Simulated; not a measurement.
# RbNiF3: which structure is lowest, part 2 of 4

2 trial structures of RbNiF3 are relaxed, then compared.

DFT PBE, scalar-relativistic, plane waves, PAW.

### 4 Full relaxation (candidate A)

input.yaml reads:

```yaml
crystal:
  lattice:
    - [4.1448716121, 0.0, 0.0]
    - [0.0, 4.1448716121, 0.0]
    - [0.0, 0.0, 4.1448716121]
  atoms:
    - { symbol: Rb, position: [0.0, 0.0, 0.0] }
    - { symbol: Ni, position: [0.5, 0.5, 0.5], spin: 1.87 }
    - { symbol: F, position: [0.0, 0.5, 0.5] }
    - { symbol: F, position: [0.5, 0.0, 0.5] }
    - { symbol: F, position: [0.5, 0.5, 0.0] }
basis:
  ecutwfc: 420
kpoints:
  mp_grid: { grid: [8, 8, 8] }
hamiltonian:
  xc: pbe
scf:
  occupations: { method: gaussian, width: 0.02 }
output:
  forces: true
  stress: true
  eigenvalues: true
  populations: true
magnetization:
  spin_polarized: true
relax:
  adjacent_minimum: "off"
  f_tol: 0.01
  max_steps: 80
  cell: { stress_tol: 0.05 }
```

On the command line:

```sh
> dft run input.yaml --threads 1 --pin off --max-ram 2560MiB --backend cpu --events-out ev --progress --plain --runs-dir out
```

Standard output:

```text
Warning: RAYON_NUM_THREADS=1 ignored (pool sized by the plan → 1); use --threads N
Engine: dft, aarch64-unknown-linux-gnu
Pseudopotentials: kind: paw
Pseudopotential: Rb, paw, valence charge 9, recommended cutoff 420 eV (normal), Rb.paw
Pseudopotential: Ni, paw, valence charge 18, recommended cutoff 420 eV (normal), Ni.paw
Pseudopotential: F, paw, valence charge 7, recommended cutoff 420 eV (normal), F.paw
Functional definition: PBE
  parameter kappa = 0.804
  parameter beta = 0.06672455060314922
  exchange = pbe_x(kappa = kappa, mu = beta*pi^2/3)
  correlation = pbe_c(beta = beta)
Crystal: 5 atoms, lattice volume = 71.209 Å³
Basis set: ecut = 420 eV, 1357 PW (Γ), exchange–correlation on 60×60×60 points (8 copies of the dense FFT grid, shifted against one another)
Bands: 30, of which v1, the nominal top of the filled ones, is band 24 counted from 1 (23 counted from 0)
Symmetry: 48 space group operations
Space group: Pm-3m (ITA 221), of the structure as read, at distance tolerance 4.1e-5 Å
Magnetic group: BNS 221.92 (UNI 1594), of the structure as read, at distance tolerance 4.1e-5 Å
k-points: 35 of 512
Non-local potential: Rb, projectors of the file, l = 0: 3, l = 1: 2, l = 2: 2
Non-local potential: Ni, projectors of the file, l = 0: 3, l = 1: 2, l = 2: 3, l = 3: 1
Non-local potential: F, projectors of the file, l = 0: 2, l = 1: 2, l = 2: 1
PAW form: soft (Blöchl's): semilocal exchange-correlation on the pseudo side does not see the compensation charge
PAW one-centre angular grid: Rb, 110 points (default); XC on 64 Gauss nodes
PAW one-centre angular grid: Ni, 590 points (default); XC on 64 Gauss nodes
PAW one-centre angular grid: F, 110 points (default); XC on 64 Gauss nodes
Initial density: superposition of atomic densities (chi_scale 0.1, normalization cell, long waves kept (reshape's long-wave potential 0.00 eV rms))
Starting moments: Σ|m| = 1.87 μB on 1 of 5 sites
Initial wavefunctions: pseudopotential atomic-orbital guess
Functional: x = pbe(κ = 0.804, μ = 0.2195149727645171), c = pbe(β = 0.06672455060314922)
SCF iter   1: F=—  HF=-11541.252166 eV  |F-HF|=—  |Δ(HF+E_count)|=         —  Δρ=2.50e-1 (↑1.30e-1 ↓2.50e-1)  dr2=7.33e1  dr2_m=3.84e0  M=0.508 μB ∫|m|=0.512 μB  β_m=0.30  ethr=3.10e-3  ⟨swp⟩=6.9  Hψ=9380  notcnv=0
Mixer restart at iter 1: flushing history
preconditioner: auto → Kerker (q_TF=auto, 2.555 Å⁻¹)  [metal: Δε(μ)=0.002 eV  Ē_g=14.352 eV  σ=0.020 eV  W_gap=0.05  n_scr=18 (ndim 8)  ℏωp=27.8 eV  f_vac=0.008  D(μ)=5.29/eV (n_scr^D=56)]
spin=Collinear: Kerker preconditioning applied to the charge; magnetization (m = ρ↑ − ρ↓) channel mixes plain (no charge-response kernel on spin).
SCF iter   2: F=—  HF=-11535.490688 eV  |F-HF|=—  |Δ(HF+E_count)|=    5.76e0  Δρ=5.05e-2 (↑2.59e-2 ↓5.05e-2)  dr2=3.41e0  dr2_m=2.20e-1  M=1.471 μB ∫|m|=1.477 μB  β_m=0.32  ethr=3.10e-3  ⟨swp⟩=3.9  Hψ=5642  notcnv=0  defer=97
SCF iter   3: F=—  HF=-11534.803511 eV  |F-HF|=—  |Δ(HF+E_count)|=   6.87e-1  Δρ=3.35e-2 (↑2.17e-2 ↓3.35e-2)  dr2=1.65e0  dr2_m=1.37e-1  M=1.611 μB ∫|m|=1.620 μB  β_m=0.55  ethr=3.10e-3  ⟨swp⟩=2.5  Hψ=3338  notcnv=0  defer=97
SCF iter   4: F=—  HF=-11534.416957 eV  |F-HF|=—  |Δ(HF+E_count)|=   3.87e-1  Δρ=3.32e-2 (↑1.31e-2 ↓3.32e-2)  dr2=3.75e-1  dr2_m=2.78e-1  M=2.000 μB ∫|m|=2.021 μB  β_m=0.77  ethr=3.10e-3  ⟨swp⟩=3.1  Hψ=4183  notcnv=0  defer=105
SCF iter   5: F=—  HF=-11534.566710 eV  |F-HF|=—  |Δ(HF+E_count)|=   1.50e-1  Δρ=1.47e-2 (↑9.75e-3 ↓1.47e-2)  dr2=3.01e-1  dr2_m=8.24e-3  M=2.000 μB ∫|m|=2.031 μB  β_m=0.75  ethr=7.81e-4  ⟨swp⟩=3.0  Hψ=3845  notcnv=0  defer=101
SCF iter   6: F=—  HF=-11534.526110 eV  |F-HF|=—  |Δ(HF+E_count)|=   4.06e-2  Δρ=3.76e-3 (↑2.92e-3 ↓3.76e-3)  dr2=4.55e-2  dr2_m=3.53e-4  M=2.000 μB ∫|m|=2.029 μB  β_m=0.88  ethr=6.28e-4  ⟨swp⟩=2.2  Hψ=3326  notcnv=0  defer=101
SCF iter   7: F=—  HF=-11534.514177 eV  |F-HF|=—  |Δ(HF+E_count)|=         —  Δρ=1.51e-3 (↑1.26e-3 ↓1.51e-3)  dr2=4.94e-3  dr2_m=2.34e-5  M=2.000 μB ∫|m|=2.028 μB  β_m=0.88  ethr=9.48e-5  ⟨swp⟩=2.6  Hψ=3864  notcnv=0  defer=103
Mixer restart at iter 7: flushing history
SCF iter   8: F=—  HF=-11534.515026 eV  |F-HF|=—  |Δ(HF+E_count)|=   8.49e-4  Δρ=9.17e-4 (↑9.17e-4 ↓8.07e-4)  dr2=2.00e-3  dr2_m=4.71e-6  M=2.000 μB ∫|m|=2.029 μB  β_m=0.83  ethr=1.03e-5  ⟨swp⟩=2.0  Hψ=4022  notcnv=0  defer=103
SCF iter   9: F=—  HF=-11534.514594 eV  |F-HF|=—  |Δ(HF+E_count)|=   4.32e-4  Δρ=9.68e-4 (↑6.22e-4 ↓9.68e-4)  dr2=1.40e-3  dr2_m=3.01e-5  M=2.000 μB ∫|m|=2.029 μB  β_m=0.77  ethr=4.17e-6  ⟨swp⟩=2.0  Hψ=4058  notcnv=0  defer=103
SCF iter  10: F=—  HF=-11534.514179 eV  |F-HF|=—  |Δ(HF+E_count)|=   4.16e-4  Δρ=3.09e-4 (↑2.84e-4 ↓3.09e-4)  dr2=2.46e-4  dr2_m=5.70e-7  M=2.000 μB ∫|m|=2.029 μB  β_m=0.79  ethr=2.92e-6  ⟨swp⟩=2.0  Hψ=3830  notcnv=0  defer=103
SCF iter  11: F=—  HF=-11534.514131 eV  |F-HF|=—  |Δ(HF+E_count)|=   4.79e-5  Δρ=1.48e-4 (↑1.08e-4 ↓1.48e-4)  dr2=5.70e-5  dr2_m=6.26e-7  M=2.000 μB ∫|m|=2.029 μB  β_m=0.85  ethr=5.13e-7  ⟨swp⟩=2.0  Hψ=2940  notcnv=0  defer=103
SCF iter  12: F=—  HF=-11534.513156 eV  |F-HF|=—  |Δ(HF+E_count)|=   9.75e-4  Δρ=4.11e-5 (↑4.11e-5 ↓2.30e-5)  dr2=3.66e-6  dr2_m=1.62e-7  M=2.000 μB ∫|m|=2.029 μB  β_m=0.80  ethr=1.19e-7  ⟨swp⟩=2.0  Hψ=3499  notcnv=0  defer=103
SCF iter  13: F=—  HF=-11534.513157 eV  |F-HF|=—  |Δ(HF+E_count)|=   1.13e-6  Δρ=2.16e-5 (↑8.17e-6 ↓2.16e-5)  dr2=1.91e-7  dr2_m=6.22e-8  M=2.000 μB ∫|m|=2.029 μB  β_m=0.90  ethr=7.62e-9  ⟨swp⟩=2.1  Hψ=3228  notcnv=0  defer=101
SCF iter  14: F=—  HF=-11534.513157 eV  |F-HF|=—  |Δ(HF+E_count)|=   2.27e-7  Δρ=2.93e-6 (↑2.63e-6 ↓2.93e-6)  dr2=1.44e-8  dr2_m=1.89e-10  M=2.000 μB ∫|m|=2.029 μB  β_m=0.95  ethr=3.99e-10  ⟨swp⟩=2.0  Hψ=3478  notcnv=0  defer=101
iter 15 did not close the SCF: its close was put off until two iterations running show no level that it waits for move by more than its bar (scf_convergence_deferred on its scf_iter line)
SCF iter  15: F=-11534.513157 eV  HF=-11534.513157 eV  |F-HF|=2.79e-9  |Δ(HF+E_count)|=   3.45e-8  Δρ=7.28e-7 (↑6.99e-7 ↓7.28e-7)  dr2=1.33e-9  dr2_m=1.17e-11  M=2.000 μB ∫|m|=2.029 μB  β_m=0.98  ethr=3.00e-11  ⟨swp⟩=9.7  Hψ=8555  notcnv=0
iter 16 did not close the SCF: its close was put off until two iterations running show no level that it waits for move by more than its bar (scf_convergence_deferred on its scf_iter line)
SCF iter  16: F=-11534.513157 eV  HF=-11534.513157 eV  |F-HF|=1.29e-10  |Δ(HF+E_count)|=   3.35e-9  Δρ=1.41e-7 (↑1.41e-7 ↓1.39e-7)  dr2=5.61e-11  dr2_m=1.00e-12  M=2.000 μB ∫|m|=2.029 μB  β_m=0.99  ethr=2.78e-12  ⟨swp⟩=1.0  Hψ=5811  notcnv=0
SCF iter  17: F=-11534.513157 eV  HF=-11534.513157 eV  |F-HF|=3.64e-12  |Δ(HF+E_count)|=  1.44e-10  Δρ=2.48e-8 (↑2.25e-8 ↓2.48e-8)  dr2=1.61e-12  dr2_m=1.61e-14  M=2.000 μB ∫|m|=2.029 μB  ethr=1.00e-12  ⟨swp⟩=1.0  Hψ=4946  notcnv=0
SCF 1 converged in 17 iterations: F = -11534.513157 eV  dr2 = 1.61e-12
relax step   1: F+E_penalty+E_count = -11534.51315700 eV  Δ(F+E_penalty+E_count) = +0.000e0 eV  max|allowed force component| = 6.114e-29 eV/Å  Δτ_max = 0.0000 Å  P = -0.080 GPa  Ω = 71.209 Å³  (17 SCF iters, dr2 threshold 1.00e-7 eV, accepted)
Crystal: 5 atoms, lattice volume = 71.160 Å³
Initial density: handed on by an earlier stage of this run
Starting moments: Σ|m| = 1.87 μB on 1 of 5 sites; this step starts from the density that it was given
Initial wavefunctions: those handed on with the density
iter 1 solved again at ethr=1.09e-8 eV; its pass at ethr=3.10e-3 eV (dr2=5.22e-6 eV) is discarded
SCF iter   1: F=—  HF=-11534.513326 eV  |F-HF|=—  |Δ(HF+E_count)|=         —  Δρ=4.97e-5 (↑4.97e-5 ↓4.49e-5)  dr2=5.72e-6  dr2_m=1.83e-7  M=2.000 μB ∫|m|=2.029 μB  β_m=0.65  ethr=1.09e-8  ⟨swp⟩=2.1  Hψ=9760  notcnv=0
preconditioner: auto → Resta (q_TF=auto, 2.555 Å⁻¹)  ε∞=4.3  [insulator: Δε(μ)=0.828 eV  Ē_g=15.307 eV  σ=0.020 eV  W_gap=1.00  n_scr=18 (ndim 8)  ℏωp=27.8 eV  f_vac=0.054  D(μ)=0.00/eV (n_scr^D=0)  ε∞_Penn≈4.3]
spin=Collinear: Resta preconditioning applied to the charge; magnetization (m = ρ↑ − ρ↓) channel mixes plain (no charge-response kernel on spin).
SCF iter   2: F=—  HF=-11534.513328 eV  |F-HF|=—  |Δ(HF+E_count)|=   1.59e-6  Δρ=3.79e-5 (↑3.29e-5 ↓3.79e-5)  dr2=1.12e-6  dr2_m=3.27e-8  M=2.000 μB ∫|m|=2.029 μB  β_m=0.40  ethr=1.09e-8  ⟨swp⟩=2.0  Hψ=3776  notcnv=0
SCF iter   3: F=—  HF=-11534.513327 eV  |F-HF|=—  |Δ(HF+E_count)|=   7.97e-7  Δρ=1.42e-5 (↑1.15e-5 ↓1.42e-5)  dr2=4.09e-7  dr2_m=1.77e-8  M=2.000 μB ∫|m|=2.029 μB  β_m=0.57  ethr=2.34e-9  ⟨swp⟩=2.0  Hψ=3768  notcnv=0
SCF iter   4: F=—  HF=-11534.513327 eV  |F-HF|=—  |Δ(HF+E_count)|=   1.78e-7  Δρ=4.28e-6 (↑4.28e-6 ↓3.82e-6)  dr2=2.92e-8  dr2_m=1.71e-9  M=2.000 μB ∫|m|=2.029 μB  β_m=0.71  ethr=8.52e-10  ⟨swp⟩=2.1  Hψ=3007  notcnv=0
SCF iter   5: F=-11534.513327 eV  HF=-11534.513327 eV  |F-HF|=3.54e-9  |Δ(HF+E_count)|=   4.41e-9  Δρ=2.05e-6 (↑2.05e-6 ↓1.62e-6)  dr2=5.98e-9  dr2_m=5.42e-11  M=2.000 μB ∫|m|=2.029 μB  ethr=3.36e-11  ⟨swp⟩=2.1  Hψ=7576  notcnv=0
SCF 2 converged in 5 iterations: F = -11534.513327 eV  dr2 = 5.98e-9
relax step   2: F+E_penalty+E_count = -11534.51332727 eV  Δ(F+E_penalty+E_count) = -1.703e-4 eV  max|allowed force component| = 5.869e-29 eV/Å  Δτ_max = 0.0000 Å  P = -0.028 GPa  Ω = 71.160 Å³  energy of the carried Pulay correction = +1.540e-4 eV  (5 SCF iters, dr2 threshold 1.61e-8 eV, accepted)
Initial wavefunctions: pseudopotential atomic-orbital guess (no wavefunctions were taken with the density)
iter 1 solved again at ethr=2.89e-7 eV; its pass at ethr=3.10e-3 eV (dr2=1.39e-4 eV) is discarded
SCF iter   1: F=—  HF=-11534.512924 eV  |F-HF|=—  |Δ(HF+E_count)|=         —  Δρ=7.85e-6 (↑7.70e-6 ↓7.85e-6)  dr2=2.47e-8  dr2_m=1.09e-9  M=2.000 μB ∫|m|=2.029 μB  β_m=0.65  ethr=2.89e-7  ⟨swp⟩=3.1  Hψ=14930  notcnv=0
eigensolver tolerance schedule: the retry pair's looser diagonalisation over-reported the residual by 5632.05 of it (diagonalisation noise at 1.11 of the residual, at the tolerance the schedule requests for it); recorded, not acted on — ethr = c·dr2/N_el stays at c = 1.0e-1
preconditioner: auto → Resta (q_TF=auto, 2.555 Å⁻¹)  ε∞=4.3  [insulator: Δε(μ)=0.828 eV  Ē_g=15.308 eV  σ=0.020 eV  W_gap=1.00  n_scr=18 (ndim 8)  ℏωp=27.8 eV  f_vac=0.054  D(μ)=0.00/eV (n_scr^D=0)  ε∞_Penn≈4.3]
spin=Collinear: Resta preconditioning applied to the charge; magnetization (m = ρ↑ − ρ↓) channel mixes plain (no charge-response kernel on spin).
SCF iter   2: F=—  HF=-11534.512928 eV  |F-HF|=—  |Δ(HF+E_count)|=   3.22e-6  Δρ=3.71e-6 (↑3.48e-6 ↓3.71e-6)  dr2=1.55e-8  dr2_m=6.73e-11  M=2.000 μB ∫|m|=2.029 μB  β_m=0.60  ethr=5.14e-11  ⟨swp⟩=3.1  Hψ=4920  notcnv=0
SCF iter   3: F=—  HF=-11534.512928 eV  |F-HF|=—  |Δ(HF+E_count)|=   2.32e-9  Δρ=2.14e-6 (↑1.47e-6 ↓2.14e-6)  dr2=2.70e-9  dr2_m=1.99e-10  M=2.000 μB ∫|m|=2.029 μB  β_m=0.55  ethr=3.23e-11  ⟨swp⟩=2.0  Hψ=2961  notcnv=0
SCF iter   4: F=—  HF=-11534.512928 eV  |F-HF|=—  |Δ(HF+E_count)|=   2.36e-9  Δρ=9.40e-7 (↑4.25e-7 ↓9.40e-7)  dr2=4.01e-10  dr2_m=2.12e-10  M=2.000 μB ∫|m|=2.029 μB  β_m=0.78  ethr=5.62e-12  ⟨swp⟩=2.0  Hψ=3732  notcnv=0
SCF iter   5: F=—  HF=-11534.512928 eV  |F-HF|=—  |Δ(HF+E_count)|=   1.63e-9  Δρ=6.65e-7 (↑3.30e-7 ↓6.65e-7)  dr2=4.17e-10  dr2_m=6.62e-11  M=2.000 μB ∫|m|=2.029 μB  β_m=0.83  ethr=1.00e-12  ⟨swp⟩=2.4  Hψ=3360  notcnv=0
SCF iter   6: F=—  HF=-11534.512928 eV  |F-HF|=—  |Δ(HF+E_count)|=  1.58e-10  Δρ=3.20e-7 (↑1.70e-7 ↓3.20e-7)  dr2=7.39e-11  dr2_m=4.99e-12  M=2.000 μB ∫|m|=2.029 μB  β_m=0.89  ethr=1.00e-12  ⟨swp⟩=2.0  Hψ=3718  notcnv=0
SCF iter   7: F=—  HF=-11534.512928 eV  |F-HF|=—  |Δ(HF+E_count)|=  2.00e-11  Δρ=8.58e-8 (↑2.87e-8 ↓8.58e-8)  dr2=4.99e-12  dr2_m=6.71e-13  M=2.000 μB ∫|m|=2.029 μB  β_m=0.94  ethr=1.00e-12  ⟨swp⟩=1.0  Hψ=2104  notcnv=0
SCF iter   8: F=-11534.512928 eV  HF=-11534.512928 eV  |F-HF|=1.82e-12  |Δ(HF+E_count)|=  5.46e-12  Δρ=1.01e-8 (↑7.84e-9 ↓1.01e-8)  dr2=1.59e-13  dr2_m=1.12e-14  M=2.000 μB ∫|m|=2.029 μB  ethr=1.00e-12  ⟨swp⟩=2.0  Hψ=6164  notcnv=0
SCF 3 converged in 8 iterations: F = -11534.512928 eV  dr2 = 1.59e-13
relax step   3: F+E_penalty+E_count = -11534.51292763 eV  Δ(F+E_penalty+E_count) = +3.996e-4 eV  max|allowed force component| = 4.207e-29 eV/Å  Δτ_max = 0.0000 Å  P = -0.032 GPa  Ω = 71.160 Å³  stress off target by 3.19e-2 GPa  SCF on the basis re-selected at this cell (its energy is not comparable with the rows above)  (8 SCF iters)
basis re-selected at this cell: Δ(F+E_penalty+E_count) = +3.996e-4 eV, ΔP = -0.004 GPa vs the last step (what re-selecting the basis moved, of the pressure what is left beyond the Pulay correction that the steps carried, after the strain that the cell walked since its last selection, with what the two solves' SCF thresholds leave and, on support functions, any second-order correction that the steps lacked; it is no measure of the basis error at this ecutwfc). This SCF's stress stands 3.19e-2 GPa from its target on what of the cell is left free (relax.cell.stress_tol is 5.00e-2 GPa) and its largest allowed force component is 4.21e-29 eV/Å (relax.f_tol is 1.00e-2 eV/Å): within both
SCF converged after 8 iterations
Magnetization: 2.0000 μB (25.0000 up, 23.0000 down)
Absolute magnetization: 2.0278 μB (∫|ρ↑−ρ↓|, with the PAW one-centre terms)
Spin contamination: 0.0015 ħ² per cell (⟨S²⟩ above its minimum at these occupations)
Per-site moments (μB) at R_I (Å): [(-0.0006602439832425993, 1.208708409401389), (1.6963271925586874, 0.8546859127649278), (0.07922532043695946, 0.8546859127649278), (0.07922532043695993, 0.8546859127649278), (0.07922532043695943, 0.8546859127649278)]
Free energy (F): -11534.512928 eV
Harris-Foulkes:  -11534.512928 eV  (|F-HF|=1.82e-12)
Internal energy: -11534.512928 eV  (E = F + TS)
E sigma→0 (E₀):  -11534.512928 eV
Fermi energy:    6.171149 eV
--- Per-component energies (eV) ---
  E_band       = -612.120079
  E_kinetic    = 1085.973008
  E_local      = -7328.513144  (includes V_loc(G=0)·N_el)
  E_nonlocal   = 1038.391226
  E_hartree    = 2953.600083
  E_xc         = -452.100099
  E_vxc        = -549.370832  (∫ρ·V_xc dr)
  E_paw        = -4853.148036  (= ΣΔE_a)
  E_vpaw       = -765.807535  (= ΣTr[D̂ρ^β])
  E_aug_tail   = 0.007020  (compensation charges beyond the density's cutoff)
  E_ewald      = -3978.722988
  E_smearing   = -0.000000  (= −TS)
  E_closure    = -0.000000  (closes the sum)
  Σ components = -11534.512928   (vs F -11534.512928, Δ=0.00e0)
--- Forces (eV/Å), atoms counted from 1 ---
  atom   1  Rb     0.00000000    -0.00000000    -0.00000000
  atom   2  Ni     0.00000000     0.00000000     0.00000000
  atom   3  F      0.00000000     0.00000000     0.00000000
  atom   4  F     -0.00000000    -0.00000000     0.00000000
  atom   5  F     -0.00000000     0.00000000    -0.00000000
  max |Σ_I F_I| component: 7.31e-29 eV/Å
--- Stress (GPa, compression-positive) ---
       -0.031942       0.000000      -0.000000
        0.000000      -0.031942       0.000000
       -0.000000       0.000000      -0.031942
  P = ⅓ Tr σ = -0.0319 GPa (-0.319 kbar)
--- Band table (eV; the first three rows and the last of 70) ---
  k-point 0 ↑: bands = ["-98.3606", "-58.7336", "-58.7336", "-58.7336", "-18.4782", "-16.3424", "-15.9570", "-15.9570", "-2.5879", "-2.5879", "-2.5879", "1.2258", "1.2258", "1.2258", "2.9630", "2.9630", "2.9630", "3.2408", "3.2408", "3.2408", "3.2993", "3.2993", "4.0115", "4.0115", "4.0115", "9.4967", "13.5258", "13.5258", "15.4256", "16.4701"]
  k-point 1 ↑: bands = ["-98.3606", "-58.7337", "-58.7336", "-58.7336", "-18.4658", "-16.3381", "-15.9687", "-15.9562", "-2.5862", "-2.5690", "-2.5690", "1.0052", "1.2236", "1.2236", "2.8704", "2.8704", "2.9301", "2.9325", "3.1733", "3.1733", "3.2995", "3.6983", "4.0127", "4.1452", "4.1452", "9.7849", "13.6619", "13.7191", "15.4945", "16.4256"]
  k-point 2 ↑: bands = ["-98.3606", "-58.7337", "-58.7336", "-58.7336", "-18.4349", "-16.3296", "-15.9956", "-15.9542", "-2.5813", "-2.5220", "-2.5220", "0.5697", "1.2156", "1.2156", "2.6351", "2.6690", "2.6690", "2.8608", "3.0732", "3.0732", "3.3000", "4.0157", "4.1221", "4.3858", "4.3858", "10.5531", "14.0059", "14.0313", "15.8264", "16.3315"]
  k-point 34 ↓: bands = ["-96.1465", "-56.5721", "-56.5721", "-56.5721", "-18.3194", "-15.9130", "-15.9130", "-15.9130", "-2.9383", "-2.9383", "-2.9383", "-0.3928", "1.4429", "1.4429", "2.1869", "2.1869", "2.1869", "3.5568", "3.5568", "3.5568", "5.7572", "5.7572", "5.7572", "8.2679", "8.2679", "13.4613", "13.4613", "13.4613", "15.9395", "18.0254"]
--- Relaxed structure (2 steps of the walk, 2 accepted, 1 SCFs on fresh bases) ---
  F+E_penalty+E_count = -11534.51292763 eV   max|allowed force component| = 4.207e-29 eV/Å   (the final SCF, on the basis selected at the relaxed cell)
  cell:  # Å, volume = 71.1603 Å³
    - [4.143931698254196, 8.150094165701193e-37, 0.0]
    - [-1.1911676088332513e-36, 4.143931698254196, -3.009265538105056e-36]
    - [2.0061770254033706e-36, 0.0, 4.143931698254196]
  atoms:
    - { symbol: Rb, position: [-2.0192470506014703e-37, 1.361290146472901e-38, 3.403225366182252e-39] }
    - { symbol: Ni, position: [0.49999999999999994, 0.49999999999999994, 0.49999999999999994] }
    - { symbol: F, position: [8.167740878837406e-38, 0.49999999999999994, 0.49999999999999994] }
    - { symbol: F, position: [0.49999999999999994, -1.663799067911324e-38, 0.49999999999999994] }
    - { symbol: F, position: [0.49999999999999994, 0.49999999999999994, 5.293906125172437e-39] }
--- Löwdin populations: 5 sites ---
  site symbol       q [e]    m [muB]
     0     Rb      8.1730    -0.0005
     1     Ni     16.6692     1.7123
     2      F      7.6632     0.0951
     3      F      7.6632     0.0951
     4      F      7.6632     0.0951
  spilling = 0.003501 (of n_electrons = 48.000000)
```

Run time: 30 s. Hardware: 1 thread of Arm Neoverse V2, shared host; peak memory 0.42 GiB.

Step by step:

```csv
step,E - E(step 1) (eV/cell),largest force component (eV/Å),pressure (GPa),volume (Å³)
1,0.0000,0.0000,-0.08,71.21
2,-0.0002,0.0000,-0.03,71.16
3,0.0002,0.0000,-0.03,71.16
```

Step 1 is the start. Step 3 repeats the geometry before it on a plane-wave basis chosen anew for that cell, so its energy need not be comparable with the rows above.

|  | before | after | change |
| --- | --- | --- | --- |
| a (Å) | 4.145 | 4.144 | 0.0 % |
| b (Å) | 4.145 | 4.144 | 0.0 % |
| c (Å) | 4.145 | 4.144 | 0.0 % |
| volume (Å³/atom) | 14.24 | 14.23 | -0.1 % |
| shortest distance (Å) | 2.072 | 2.072 | 0.0 % |
| space group (0.01 Å) | Pm-3m | Pm-3m | same |

Forces and stress were held to the start's 48 operations: a distortion of lower symmetry was not tested.

Site by site:

```
atom  moment in the atom's sphere (μB)  Löwdin electrons
 Rb1                              0.00              8.17
 Ni2                              1.70             16.67
  F3                              0.08              7.66
  F4                              0.08              7.66
  F5                              0.08              7.66
```

The Löwdin counts miss 0.17 of the 48 electrons, which the atomic orbitals do not span, so they are no charges.

### 5 Candidate B: hexagonal perovskite (2H) type (P6_3/mmc, No. 194)

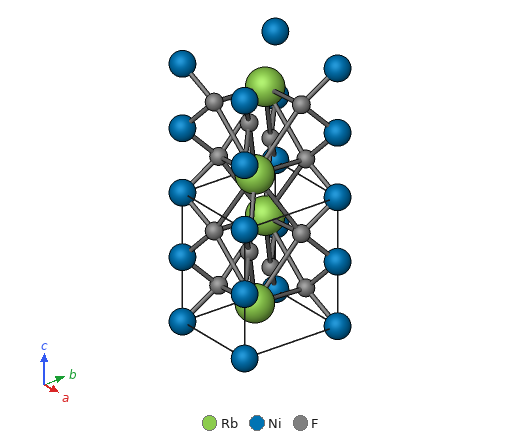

The start of candidate B, seen slightly off an axis (rubidium green, nickel blue, fluorine grey); 1×1×2 cells, with atoms on the faces drawn twice.

```cif
data_structure
_symmetry_space_group_name_H-M 'P 1'
_symmetry_Int_Tables_number 1
_cell_length_a 6.0994
_cell_length_b 6.0994
_cell_length_c 5.2110
_cell_angle_alpha 90.000
_cell_angle_beta 90.000
_cell_angle_gamma 120.000
_cell_volume 167.89
loop_
_atom_site_label
_atom_site_type_symbol
_atom_site_fract_x
_atom_site_fract_y
_atom_site_fract_z
_atom_site_occupancy
Rb1 Rb 0.33333 0.66667 0.75000 1
Rb2 Rb 0.66667 0.33333 0.25000 1
Ni1 Ni 0.00000 0.00000 0.50000 1
Ni2 Ni 0.00000 0.00000 0.00000 1
F1 F 0.14600 0.29200 0.25000 1
F2 F 0.85400 0.14600 0.75000 1
F3 F 0.85400 0.70800 0.75000 1
F4 F 0.14600 0.85400 0.25000 1
F5 F 0.70800 0.85400 0.25000 1
F6 F 0.29200 0.14600 0.75000 1
```

[end of part 2 of 4]
